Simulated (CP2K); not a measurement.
# C2H5OSi (SMILES C=C[SiH2][O]) at GFN1-xTB

What is the energy difference between two shapes of C2H5OSi at GFN1-xTB? 

Program for the calculation: CP2K 2026.2.

5 further runs of the same task are left out: 5 that didn't finish.

**1. The structure to begin with**

C2H5OSi has 9 atoms, charge 0, and is taken as a doublet. As SMILES, `C=C[SiH2][O]`. The coordinates come from a GFN2-xTB relaxation.

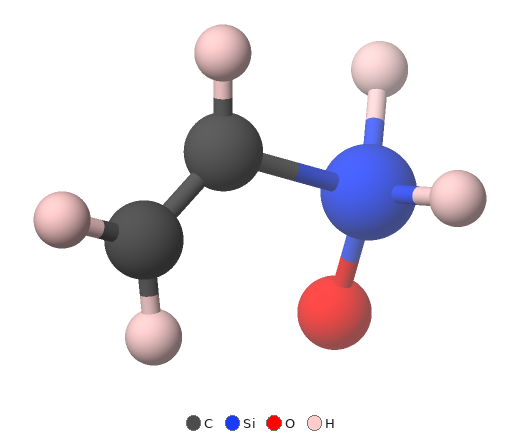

The structure, seen from a chosen angle (carbon dark grey, silicon blue, oxygen red, hydrogen pink).

**2. The energy at GFN1-xTB**

File job.inp:

```
&GLOBAL
    PROJECT job
    RUN_TYPE ENERGY
    PRINT_LEVEL MEDIUM
&END GLOBAL

&FORCE_EVAL
    METHOD Quickstep
    &DFT
        MULTIPLICITY 2
        UKS T
        &QS
            METHOD XTB
            EPS_DEFAULT 1.0E-10
            &XTB
                GFN_TYPE 1
                CHECK_ATOMIC_CHARGES F
            &END XTB
        &END QS
        &POISSON
            PERIODIC NONE
            POISSON_SOLVER ANALYTIC
        &END POISSON
        # self-consistent field
        &SCF
            SCF_GUESS ATOMIC
            EPS_SCF 1.0E-07
            MAX_SCF 50
            &OT
                MINIMIZER DIIS
                PRECONDITIONER FULL_ALL
            &END OT
            &OUTER_SCF
                EPS_SCF 1.0E-07
                MAX_SCF 8
            &END OUTER_SCF
        &END SCF
        # extra output
        &PRINT
            &MOMENTS
                PERIODIC F
                REFERENCE COM
                MAX_MOMENT 1
            &END MOMENTS
            &MO_CUBES
                NLUMO 3
                NHOMO -1
                WRITE_CUBE F
            &END MO_CUBES
            &HIRSHFELD OFF
            &END HIRSHFELD
        &END PRINT
    &END DFT
    # atoms, cell and kinds
    &SUBSYS
        &CELL
            ABC 19.3 20.3 19.5
            PERIODIC NONE
        &END CELL
        &COORD
            UNIT bohr
            C     -0.4229774     2.3582270    -1.5501801
            C      1.0385746     0.5569779    -0.7547377
            Si    -0.3299462    -2.1292867     1.5662617
            O     -3.1912939    -2.1684040     1.2646236
            H      0.2376142     3.7769011    -2.8737632
            H     -2.3661639     2.5258457    -0.9725853
            H      2.9841421     0.2141249    -1.2035666
            H      1.2298716    -4.2660756     0.7426624
            H      0.8201789    -0.8682914     3.7812475
        &END COORD
        &TOPOLOGY
            &CENTER_COORDINATES
            &END CENTER_COORDINATES
        &END TOPOLOGY
    &END SUBSYS
&END FORCE_EVAL
```

Started as:

```sh
OMP_NUM_THREADS=1 cp2k.psmp -i job.inp -o job.out
```

The log of the run:

```text
CP2K| version string:                                       CP2K version 2026.2
[...]
 GLOBAL| Method name                                                        CP2K
[...]
 GLOBAL| Run type                                                         ENERGY
[...]
                             - Atoms:                                          9
[...]
                             - Spherical basis functions:                     31
[...]
 Number of electrons:                                                         12
[...]
     1 OT DIIS     0.15E+00    0.0     0.09060316       -13.2183398321 -1.32E+01
[...]
    31 OT DIIS     0.15E+00    0.0     0.00000008       -13.4457544401 -6.41E-12
  *** SCF run converged in    31 steps ***
[...]
 TB_DIPOLE| Moment [Debye]          3.58182809       2.62231400      -1.27806797
 TB_DIPOLE| Derivative [a.u.]       0.00000000       0.00000000       0.00000000
[...]
 ENERGY| Total FORCE_EVAL ( QS ) energy [hartree]            -13.445754440112447
[...]
```

It took 0.85 s on 1 thread of Arm Neoverse V1, shared host.

**3. The distorted shape, same level**

File qs.inp:

```
&GLOBAL
 PROJECT qs
 RUN_TYPE ENERGY
 PRINT_LEVEL MEDIUM
&END
&FORCE_EVAL
 METHOD Quickstep
 &DFT
  CHARGE 0
  MULTIPLICITY 2
  UNRESTRICTED_KOHN_SHAM T
  # Quickstep
  &QS
   METHOD XTB
   EPS_DEFAULT 1.0E-10
   &XTB
    GFN_TYPE 1
    CHECK_ATOMIC_CHARGES F
   &END
  &END
  &POISSON
   PERIODIC NONE
   POISSON_SOLVER ANALYTIC
  &END
  # SCF settings
  &SCF
   SCF_GUESS ATOMIC
   EPS_SCF 1.0E-07
   MAX_SCF 50
   &OT ON
    MINIMIZER DIIS
    PRECONDITIONER FULL_ALL
   &END
   &OUTER_SCF
    EPS_SCF 1.0E-07
    MAX_SCF 8
   &END
  &END
  &PRINT
   &MOMENTS
    PERIODIC F
    REFERENCE COM
    MAX_MOMENT 1
   &END
   &MO_CUBES
    NLUMO 3
    NHOMO -1
    WRITE_CUBE F
   &END
   &HIRSHFELD OFF
   &END
  &END
 &END
 &SUBSYS
  &CELL
   ABC [angstrom] 19.3 20.4 19.6
   PERIODIC NONE
  &END
  &COORD
   UNIT bohr
   C     -0.5149126     2.4026980    -1.5766269
   C      1.1303945     0.8098724    -0.9125336
   Si    -0.3041004    -2.2381633     1.4829153
   O     -3.1711116    -2.2117279     1.3370814
   H      0.3313521     3.8243880    -3.0810170
   H     -2.3680215     2.6095946    -0.9234619
   H      3.1361082     0.1715663    -0.9717954
   H      1.2745938    -4.3959319     0.6355754
   H      0.8871376    -0.8385943     3.6970677
  &END
  &TOPOLOGY
   &CENTER_COORDINATES
   &END
  &END
 &END
&END
```

Started as:

```sh
OMP_NUM_THREADS=1 cp2k.psmp -i qs.inp -o qs.out
```

The log of the run:

```text
CP2K| version string:                                       CP2K version 2026.2
[...]
 GLOBAL| Method name                                                        CP2K
[...]
 GLOBAL| Run type                                                         ENERGY
[...]
                             - Atoms:                                          9
[...]
                             - Spherical basis functions:                     31
[...]
 Number of electrons:                                                         12
[...]
     1 OT DIIS     0.15E+00    0.0     0.09215945       -13.2008491743 -1.32E+01
[...]
    20 OT DIIS     0.15E+00    0.0     0.00000010       -13.4262630998 -3.74E-12
  *** SCF run converged in    20 steps ***
[...]
 TB_DIPOLE| Moment [Debye]          3.59455737       2.70577940      -1.68667613
 TB_DIPOLE| Derivative [a.u.]       0.00000000       0.00000000       0.00000000
[...]
 ENERGY| Total FORCE_EVAL ( QS ) energy [hartree]            -13.426263099755845
[...]
```

Run time: 0.71 s. Hardware: 1 thread of Arm Neoverse V1, shared host.

**4. What came out**

At GFN1-xTB:

```
                                                  quantity         value
                                 first shape: total energy  -13.44575 Eh
    first shape: dipole moment (from atomic charges alone)        4.62 D
           first shape: HOMO energy (highest over α and β)     -11.79 eV
                            first shape: dispersion energy  -7.02 kJ/mol
                             distorted shape: total energy  -13.42626 Eh
distorted shape: dipole moment (from atomic charges alone)        4.80 D
       distorted shape: HOMO energy (highest over α and β)     -11.14 eV
                        distorted shape: dispersion energy  -7.00 kJ/mol
                    energy change with the atoms displaced      0.530 eV
```

With the atoms displaced the energy rises by 0.53 eV (51.2 kJ/mol). The first shape isn't relaxed at this level, so the change isn't measured from a minimum. The dipole (first shape) comes from point charges on the atoms alone, without atomic dipoles, so it is partial. The dipole (distorted shape) comes from point charges on the atoms alone, without atomic dipoles, so it is partial.
